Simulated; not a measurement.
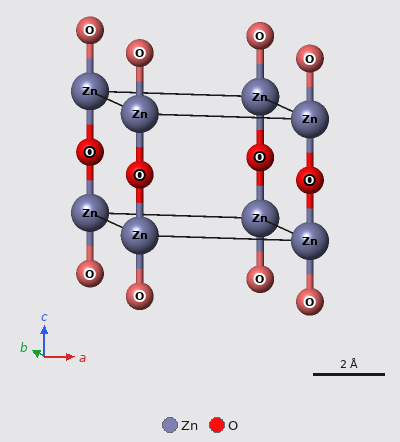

*The structure (ball-and-stick view of the cell of the calculation, seen slightly off an axis; neighbours outside the cell are drawn fainter).*

## ZnO: single-point calculation

System: ZnO (2 atoms in the cell).
Method: DFT, PBE, plane waves, PAW, no spin polarisation.

The structure was made by a generator, so it may or may not be a known phase.

## What the program printed
```
Warning: output.forces, output.stress, relax.cell or npt_langevin: where a Kohn–Sham band that disperses or a degenerate level is filled in part under the method tetrahedron, the forces or the stress that this run publishes need not agree with its energy (scf.occupations.method in the input reference, under Limitations); prefer a smearing scheme for the forces or the stress
Engine: dft, x86_64-unknown-linux-gnu
Pseudopotentials: kind: paw
Pseudopotential: Zn, paw, valence charge 12, recommended cutoff 420 eV (normal), Zn.paw
Pseudopotential: O, paw, valence charge 6, recommended cutoff 420 eV (normal), O.paw
Functional definition: PBE
  parameter kappa = 0.804
  parameter beta = 0.06672455060314922
  exchange = pbe_x(kappa = kappa, mu = beta*pi^2/3)
  correlation = pbe_c(beta = beta)
Crystal: 2 atoms, lattice volume = 72.927 Å³
Basis set: ecut = 420 eV, 1433 PW (Γ), exchange–correlation on 72×72×48 points (8 copies of the dense FFT grid, shifted against one another)
Bands: 13, of which v1, the nominal top of the filled ones, is band 9 counted from 1 (8 counted from 0)
Symmetry: 24 space group operations
Space group: P6/mmm (ITA 191), of the structure as read, at distance tolerance 4.2e-5 Å
k-points: 35 of 288
Non-local potential: Zn, projectors of the file, l = 0: 2, l = 1: 2, l = 2: 3, l = 3: 1
Non-local potential: O, projectors of the file, l = 0: 2, l = 1: 2, l = 2: 1
PAW form: soft (Blöchl's): semilocal exchange-correlation on the pseudo side does not see the compensation charge
PAW one-centre angular grid: Zn, 590 points (default); XC on 64 Gauss nodes
PAW one-centre angular grid: O, 110 points (default); XC on 64 Gauss nodes
Initial density: superposition of atomic densities (neutral atoms: chi_scale 0, normalization atom), corrected by the library's trained network
Initial wavefunctions: pseudopotential atomic-orbital guess
Functional: x = pbe(κ = 0.804, μ = 0.2195149727645171), c = pbe(β = 0.06672455060314922)
SCF iter   1: F=—  HF=-3885.459737 eV  |F-HF|=—  |Δ(HF+E_count)|=         —  Δρ=5.28e-3  dr2=1.72e-2  ethr=1.77e-3  ⟨swp⟩=6.0  Hψ=2631  notcnv=0
preconditioner: auto → none  [insulator: Δε(μ)=1.884 eV  Ē_g=12.206 eV  n_scr=8 (ndim 8)  ℏωp=18.4 eV  f_vac=0.510  ε∞_Penn≈3.3]
SCF iter   2: F=—  HF=-3885.458860 eV  |F-HF|=—  |Δ(HF+E_count)|=   8.77e-4  Δρ=5.04e-3  dr2=1.25e-2  ethr=9.55e-5  ⟨swp⟩=2.5  Hψ=1210  notcnv=0
SCF iter   3: F=—  HF=-3885.455993 eV  |F-HF|=—  |Δ(HF+E_count)|=   2.87e-3  Δρ=1.50e-3  dr2=7.29e-4  ethr=6.92e-5  ⟨swp⟩=2.3  Hψ=859  notcnv=0
SCF iter   4: F=—  HF=-3885.456024 eV  |F-HF|=—  |Δ(HF+E_count)|=   3.15e-5  Δρ=4.00e-4  dr2=5.83e-5  ethr=4.05e-6  ⟨swp⟩=2.5  Hψ=910  notcnv=0
SCF iter   5: F=—  HF=-3885.456497 eV  |F-HF|=—  |Δ(HF+E_count)|=   4.73e-4  Δρ=1.00e-4  dr2=2.04e-6  ethr=3.24e-7  ⟨swp⟩=2.0  Hψ=910  notcnv=0
SCF iter   6: F=—  HF=-3885.456502 eV  |F-HF|=—  |Δ(HF+E_count)|=   5.02e-6  Δρ=2.59e-5  dr2=2.00e-7  ethr=1.13e-8  ⟨swp⟩=3.7  Hψ=945  notcnv=0
SCF iter   7: F=-3885.456502 eV  HF=-3885.456502 eV  |F-HF|=2.52e-10  |Δ(HF+E_count)|=   1.85e-7  Δρ=2.21e-6  dr2=1.61e-9  ethr=5.56e-10  ⟨swp⟩=4.0  Hψ=1517  notcnv=0
SCF 1 converged in 7 iterations: F = -3885.456502 eV  dr2 = 1.61e-9
  greatest PAW one-centre occupation: 0.991 electrons in one spin orbital (limit 2), on the Zn atom at site 0 (counted from 0), in its partial waves of l = 2
SCF converged after 7 iterations
Stability not checked: this state was not tested for a lower state beside it, because cold or Methfessel-Paxton smearing, or corrected tetrahedra, fill the levels in a way that the test cannot read (fill_not_monotonic; see scf.lower_state_search)
Free energy (F): -3885.456502 eV
Harris-Foulkes:  -3885.456502 eV  (|F-HF|=2.52e-10)
Internal energy: -3885.456502 eV  (E = F + TS)
E sigma→0 (E₀):  -3885.456502 eV
Fermi energy:    -1.533458 eV
--- Per-component energies (eV) ---
  E_band       = -128.689831
  E_kinetic    = 303.103111
  E_local      = -3343.043085  (includes V_loc(G=0)·N_el)
  E_nonlocal   = 661.899383
  E_hartree    = 1411.269204
  E_xc         = -209.020091
  E_vxc        = -143.328925  (∫ρ·V_xc dr)
  E_paw        = -1984.581720  (= ΣΔE_a)
  E_vpaw       = -429.862089  (= ΣTr[D̂ρ^β])
  E_aug_tail   = 0.002088  (compensation charges beyond the density's cutoff)
  E_ewald      = -725.085391
  E_smearing   = -0.000000  (= −TS)
  E_closure    = 0.000000  (closes the sum)
  Σ components = -3885.456502   (vs F -3885.456502, Δ=0.00e0)
--- Forces (eV/Å), atoms counted from 1 ---
  atom   1  Zn     0.00000000     0.00000000     0.00000000
  atom   2  O     -0.00000000     0.00000000     0.00000000
  max |Σ_I F_I| component: 4.93e-30 eV/Å
--- Stress (GPa, compression-positive) ---
        0.038601      -0.000000       0.000000
       -0.000000       0.038601       0.000000
        0.000000       0.000000      -0.039708
  P = ⅓ Tr σ = 0.0125 GPa (0.125 kbar)
--- Band table (eV; the first three rows and the last of 35) ---
  k-point 0: bands = ["-18.6613", "-7.0579", "-7.0579", "-6.9620", "-6.9620", "-6.4310", "-4.8266", "-3.0241", "-3.0241", "0.2687", "7.0422", "7.1598", "7.1598"]
  k-point 1: bands = ["-18.5679", "-7.0614", "-7.0614", "-7.0563", "-7.0563", "-7.0254", "-4.7443", "-2.8095", "-2.8095", "0.8210", "6.9833", "6.9833", "7.2453"]
  k-point 2: bands = ["-18.3261", "-8.1771", "-7.2736", "-7.2736", "-7.0523", "-7.0523", "-4.6326", "-2.2946", "-2.2946", "2.0102", "6.5100", "6.5100", "7.3250"]
  k-point 34: bands = ["-17.9300", "-9.5255", "-7.5369", "-7.5369", "-7.0428", "-7.0428", "-4.3588", "-1.6102", "-1.6102", "3.8934", "3.8934", "6.2038", "7.9892"]
```

This output came from the following input.

## Input file
```yaml
crystal:
  lattice:
    - [4.9340705468, 0.0, 0.0]
    - [-2.4670352734, 4.2730304376, 0.0]
    - [0.0, 0.0, 3.4589746673]
  atoms:
    - { symbol: Zn, position: [0.0, 0.0, 0.0] }
    - { symbol: O, position: [0.0, 0.0, 0.5] }
kpoints:
  mp_grid: { grid: [6, 6, 8] }
hamiltonian:
  xc: pbe
scf:
  occupations: { method: tetrahedron }
output:
  forces: true
  eigenvalues: true
  stress: true
accuracy: medium
```

Command:
```bash
dft run input.yaml --threads 1 --pin off --max-ram 2560MiB --backend cpu --events-out ev --progress --plain --runs-dir out
```

## Summary

| quantity | value |
| --- | --- |
| outcome | converged |
| space group (tolerance 0.01 Å) | P6/mmm (191) |
| electrons treated | 18 |
| free energy | −3885.4565 eV |
| Fermi energy | −1.533 eV |
| gap on the k-point mesh | 1.80 eV |
| pressure | 0.01 GPa |
| largest force (length of the vector) | under 0.001 eV/Å |
| hardware | 1 thread of Intel Xeon @ 2.50GHz (Skylake/Cascade Lake), 189 GiB of memory available, shared host |
| wall time | 8.1 s (CPU time 4.6 s; the host was busy) |
| peak memory | 0.35 GiB |

## Notes

Settings chosen away from the usual ones: accuracy set to medium; scf.occupations.width removed; scf.occupations.method set to tetrahedron (from gaussian); basis.ecutwfc removed.
